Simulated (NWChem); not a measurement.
**Run report: OF2, single-point calculation (part 1 of 2)**

The run: single-point calculation of OF2 (oxygen difluoride), multiplicity 3. Method and program: SVWN5/cc-pVTZ, UKS (NWChem 7.3.0).

The run did not end well. The geometry is that of the parent species in another charge or spin state. The geometry comes from this level: PBE0-D4/def2-TZVP.

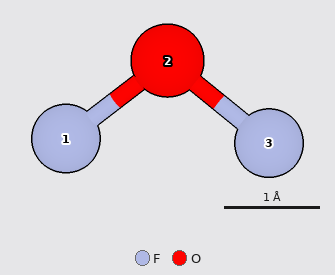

Figure 1. The structure as given in the input (ball-and-stick view, seen at a tilt; atoms are numbered from 1 in the order of the input).

Outcome:

- outcome: not converged
- basis functions: 90
- hardware: 1 thread of Intel Xeon (Granite Rapids), 32 GiB of memory available, shared host
- wall time: 63 s
- peak memory: 0.11 GiB

The run did not converge. Its last values are not results. Notes on the run: dft energy failed.

The input:
```
start calc
memory total 2200 mb
geometry units angstroms noautosym nocenter noautoz
load format xyz calc.xyz
end
basis spherical bse
* library cc-pVTZ
end
dft
xc slater vwn_5
mult 3
grid fine
convergence energy 1e-08
maxiter 100
mulliken
noprint "final vectors analysis"
end
task dft energy
```

File calc.xyz:
```
3

F      0.953290    -0.339960     0.488270
O      0.000520     0.563910     0.062040
F     -0.953810    -0.223960    -0.550310
```

Command:
```bash
nwchem calc.nw > calc.out
```

What the program printed:
```
Northwest Computational Chemistry Package (NWChem) 7.3.0
             --------------------------------------------------------

           Job information
           ---------------

    nwchem branch   = 7.3.0
    use scalapack   = T
    input           = calc.nw
    prefix          = calc.
    data base       = ./calc.db
    status          = startup
    nproc           =        1

           Memory information
           ------------------

    heap     =     72089600 doubles =      550.0 Mbytes
    stack    =     72089597 doubles =      550.0 Mbytes
    global   =    144179200 doubles =     1100.0 Mbytes (distinct from heap & stack)
    total    =    288358397 doubles =     2200.0 Mbytes
    verify   = yes
    hardfail = no

           Directory information
           ---------------------

  0 permanent = .
  0 scratch   = .

                                NWChem Input Module
                                -------------------

 Scaling coordinates for geometry "geometry" by  1.889725989
 (inverse scale =  0.529177249)

                             Geometry "geometry" -> ""
                             -------------------------

 Output coordinates in angstroms (scale by  1.889725989 to convert to a.u.)

  No.       Tag          Charge          X              Y              Z
 ---- ---------------- ---------- -------------- -------------- --------------
    1 F                    9.0000     0.95329000    -0.33996000     0.48827000
    2 O                    8.0000     0.00052000     0.56391000     0.06204000
    3 F                    9.0000    -0.95381000    -0.22396000    -0.55031000

      Atomic Mass
      -----------

      F                 18.998400
      O                 15.994910

 Effective nuclear repulsion energy (a.u.)      74.8993317542

            Nuclear Dipole moment (a.u.)
            ----------------------------
        X                 Y               Z
 ---------------- ---------------- ----------------
    -0.0009826575    -1.0658054576    -0.1172386003

            XYZ format geometry
            -------------------
     3
 geometry
 F                     0.95329000    -0.33996000     0.48827000
 O                     0.00052000     0.56391000     0.06204000
 F                    -0.95381000    -0.22396000    -0.55031000

 Summary of "ao basis" -> "" (spherical)
 ------------------------------------------------------------------------------
       Tag                 Description            Shells   Functions and Types
 ---------------- ------------------------------  ------  ---------------------
 *                          cc-pVTZ                   on all atoms

                                 NWChem DFT Module
                                 -----------------

                      Basis "ao basis" -> "ao basis" (spherical)
                      -----
  [basis functions not shown]

 Summary of "ao basis" -> "ao basis" (spherical)
 ------------------------------------------------------------------------------
       Tag                 Description            Shells   Functions and Types
 ---------------- ------------------------------  ------  ---------------------
 F                          cc-pVTZ                 10       30   4s3p2d1f
 O                          cc-pVTZ                 10       30   4s3p2d1f

 Summary of "ao basis" -> "ao basis" (spherical)
 ------------------------------------------------------------------------------
       Tag                 Description            Shells   Functions and Types
 ---------------- ------------------------------  ------  ---------------------
 F                          cc-pVTZ                 10       30   4s3p2d1f
 O                          cc-pVTZ                 10       30   4s3p2d1f

  Caching 1-el integrals
  itol2e modified to match energy
  convergence criterion.
  tol_rho modified to match energy
  convergence criterion.

            General Information
            -------------------
          SCF calculation type: DFT
          Wavefunction type:  spin polarized.
          No. of atoms     :     3
          No. of electrons :    26
           Alpha electrons :    14
            Beta electrons :    12
          Charge           :     0
          Spin multiplicity:     3
          Use of symmetry is: off; symmetry adaption is: off
          Maximum number of iterations: 100
          AO basis - number of functions:    90
                     number of shells:    30
          Convergence on energy requested:  1.00D-08
          Convergence on density requested:  1.00D-05
          Convergence on gradient requested:  5.00D-04

              XC Information
              --------------
                        Slater Exchange Functional  1.000 local
                      VWN V Correlation Functional  1.000 local

             Grid Information
             ----------------
          Grid used for XC integration:  fine
          Radial quadrature: Mura-Knowles
          Angular quadrature: Lebedev.
          Tag              B.-S. Rad. Rad. Pts. Rad. Cut. Ang. Pts.
          ---              ---------- --------- --------- ---------
          F                   0.50       70           7.0       590
          O                   0.60       70           6.0       590
          Grid pruning is: on
          Number of quadrature shells:   210
          Spatial weights used:  Erf1

          Convergence Information
          -----------------------
          Convergence aids based upon iterative change in
          total energy or number of iterations.
          Levelshifting, if invoked, occurs when the
          HOMO/LUMO gap drops below (HL_TOL):  1.00D-02
          DIIS, if invoked, will attempt to extrapolate
          using up to (NFOCK): 10 stored Fock matrices.

                    Damping( 0%)  Levelshifting(0.5)       DIIS
                  --------------- ------------------- ---------------
          dE  on:    start            ASAP                start
          dE off:    2 iters        100 iters           100 iters

      Screening Tolerance Information
      -------------------------------
          Density screening/tol_rho:  1.00D-11
          AO Gaussian exp screening on grid/accAOfunc:  18
          CD Gaussian exp screening on grid/accCDfunc:  20
          XC Gaussian exp screening on grid/accXCfunc:  20
          Schwarz screening/accCoul:  1.00D-09

      Superposition of Atomic Density Guess
      -------------------------------------

 Sum of atomic energies:        -273.60451154

      Non-variational initial energy
      ------------------------------

 Total energy =    -273.518838
 1-e energy   =    -531.304749
 2-e energy   =     182.886579
 HOMO         =      -0.293580
 LUMO         =      -0.017180

   Time after variat. SCF:      0.2

     ---------------------------------------------
      Total Density - Mulliken Population Analysis
     ---------------------------------------------

    Atom       Charge   Shell Charges
 -----------   ------   -------------------------------------------------------
    1 F    9     9.31   1.95  0.27  1.10  0.61  1.56  2.47  1.34  0.00  0.01  0.00
    2 O    8     7.38   1.95  0.27  1.11  0.61  0.90  1.60  0.89  0.00  0.05  0.00
    3 F    9     9.31   1.95  0.27  1.10  0.61  1.56  2.47  1.34  0.00  0.01  0.00

     --------------------------------------------
      Spin Density - Mulliken Population Analysis
     --------------------------------------------

    Atom       Charge   Shell Charges
 -----------   ------   -------------------------------------------------------
    1 F    9     0.30   0.00  0.00  0.01 -0.01  0.11  0.13  0.05  0.00  0.01  0.00
    2 O    8     1.40  -0.00  0.02  0.05 -0.01  0.39  0.56  0.38  0.00  0.00  0.00
    3 F    9     0.30   0.00  0.00  0.01 -0.01  0.11  0.13  0.05  0.00  0.01  0.00
   Time prior to 1st pass:      0.2

 Grid_pts file          = ./calc.gridpts.0
 Record size in doubles =  12289        No. of grid_pts per rec  =   3070
 Max. records in memory =     46        Max. recs in file   = *********

           Memory utilization after 1st SCF pass:
           Heap Space remaining (MW):       37.97            37966760
          Stack Space remaining (MW):       72.09            72088740

   convergence    iter        energy       DeltaE   RMS-Dens  Diis-err    time
 ---------------- ----- ----------------- --------- --------- ---------  ------
 d= 0,ls=0.0,diis     1   -272.7047736884 -3.48D+02  2.13D-02  8.54D-01     0.8
                                                     8.54D-03  6.91D-01
 d= 0,ls=0.5,diis     2   -271.4609212031  1.24D+00  3.14D-03  3.98D+00     1.4
                                                     3.34D-03  4.37D+00
 d= 0,ls=0.5,diis     3   -272.5175117483 -1.06D+00  2.05D-03  7.08D-01     2.1
                                                     2.28D-03  9.36D-01
 d= 0,ls=0.5,diis     4   -272.8007488392 -2.83D-01  6.61D-04  6.59D-02     2.7
                                                     9.62D-04  1.15D-01
 d= 0,ls=0.5,diis     5   -272.8392968962 -3.85D-02  3.73D-04  8.34D-03     3.4
                                                     5.52D-04  1.95D-02
  Resetting Diis
 d= 0,ls=0.5,diis     6   -272.8472769897 -7.98D-03  1.71D-04  2.51D-03     4.0
                                                     3.05D-04  5.17D-03
 d= 0,ls=0.5,diis     7   -272.8497126658 -2.44D-03  1.28D-04  1.99D-04     4.7
                                                     2.32D-04  8.89D-04
 d= 0,ls=0.5,diis     8   -272.8501895468 -4.77D-04  7.60D-05  1.16D-03     5.3
                                                     1.12D-04  8.97D-04
 d= 0,ls=0.5,diis     9   -272.8505025383 -3.13D-04  8.60D-05  5.08D-04     5.9
                                                     7.16D-05  3.70D-04
 d= 0,ls=0.5,diis    10   -272.8506876159 -1.85D-04  4.35D-05  6.20D-05     6.5
                                                     4.91D-05  7.33D-05
 d= 0,ls=0.5,diis    11   -272.8507353867 -4.78D-05  2.46D-05  1.48D-05     7.1
                                                     2.80D-05  2.00D-05
 d= 0,ls=0.5,diis    12   -272.8507512720 -1.59D-05  1.66D-05  4.71D-06     7.7
                                                     1.87D-05  1.22D-05
 d= 0,ls=0.5,diis    13   -272.8507579291 -6.66D-06  8.03D-06  3.55D-06     8.3
                                                     1.25D-05  8.14D-06
 d= 0,ls=0.5,diis    14   -272.8507614713 -3.54D-06  6.74D-06  2.26D-06     9.0
                                                     8.43D-06  4.42D-06
 d= 0,ls=0.5,diis    15   -272.8507633303 -1.86D-06  6.12D-06  1.15D-06     9.6
                                                     5.70D-06  2.14D-06
 d= 0,ls=0.5,diis    16   -272.8507642167 -8.86D-07  5.96D-06  7.02D-07    10.2
                                                     3.95D-06  1.14D-06
 d= 0,ls=0.5,diis    17   -272.8507647115 -4.95D-07  5.64D-06  3.99D-07    10.8
                                                     2.99D-06  5.92D-07
 d= 0,ls=0.5,diis    18   -272.8507650180 -3.07D-07  5.85D-06  2.12D-07    11.4
                                                     2.09D-06  2.67D-07
 d= 0,ls=0.5,diis    19   -272.8507652195 -2.01D-07  6.13D-06  1.24D-07    12.0
                                                     1.50D-06  1.20D-07
 d= 0,ls=0.5,diis    20   -272.8507653757 -1.56D-07  6.80D-06  8.19D-08    12.6
                                                     9.39D-07  6.07D-08
 d= 0,ls=0.5,diis    21   -272.8507655016 -1.26D-07  7.20D-06  9.31D-08    13.2
                                                     6.66D-07  1.24D-07
 d= 0,ls=0.5,diis    22   -272.8507656065 -1.05D-07  7.38D-06  1.64D-07    13.8
                                                     7.66D-07  2.69D-07
 d= 0,ls=0.5,diis    23   -272.8507657264 -1.20D-07  7.72D-06  2.13D-07    14.4
                                                     6.58D-07  3.51D-07
 d= 0,ls=0.5,diis    24   -272.8507658347 -1.08D-07  8.94D-06  3.06D-07    15.1
                                                     7.60D-07  5.18D-07
 d= 0,ls=0.5,diis    25   -272.8507657594  7.53D-08  1.02D-05  8.86D-07    15.7
                                                     1.26D-06  1.51D-06
 d= 0,ls=0.5,diis    26   -272.8507654265  3.33D-07  1.10D-05  2.15D-06    16.3
                                                     7.81D-07  3.53D-06
 d= 0,ls=0.5,diis    27   -272.8507650584  3.68D-07  1.45D-05  3.50D-06    16.9
                                                     4.28D-06  5.59D-06
 d= 0,ls=0.5,diis    28   -272.8507627437  2.31D-06  1.57D-05  9.94D-06    17.5
                                                     2.80D-06  1.57D-05
 d= 0,ls=0.5,diis    29   -272.8507604784  2.27D-06  1.54D-05  1.60D-05    18.1
                                                     1.47D-06  2.46D-05
 d= 0,ls=0.5,diis    30   -272.8507601538  3.25D-07  1.44D-05  1.71D-05    18.7
                                                     3.08D-06  2.54D-05
 d= 0,ls=0.5,diis    31   -272.8507612856 -1.13D-06  1.47D-05  1.48D-05    19.3
                                                     2.22D-06  2.16D-05
 d= 0,ls=0.5,diis    32   -272.8507616584 -3.73D-07  1.59D-05  1.47D-05    19.9
                                                     1.09D-06  2.15D-05
 d= 0,ls=0.5,diis    33   -272.8507610441  6.14D-07  1.70D-05  1.72D-05    20.6
                                                     7.20D-07  2.53D-05
 d= 0,ls=0.5,diis    34   -272.8507600939  9.50D-07  1.89D-05  2.05D-05    21.2
                                                     9.11D-07  3.02D-05
 d= 0,ls=0.5,diis    35   -272.8507577333  2.36D-06  2.34D-05  2.75D-05    21.8
                                                     4.74D-06  4.06D-05
```
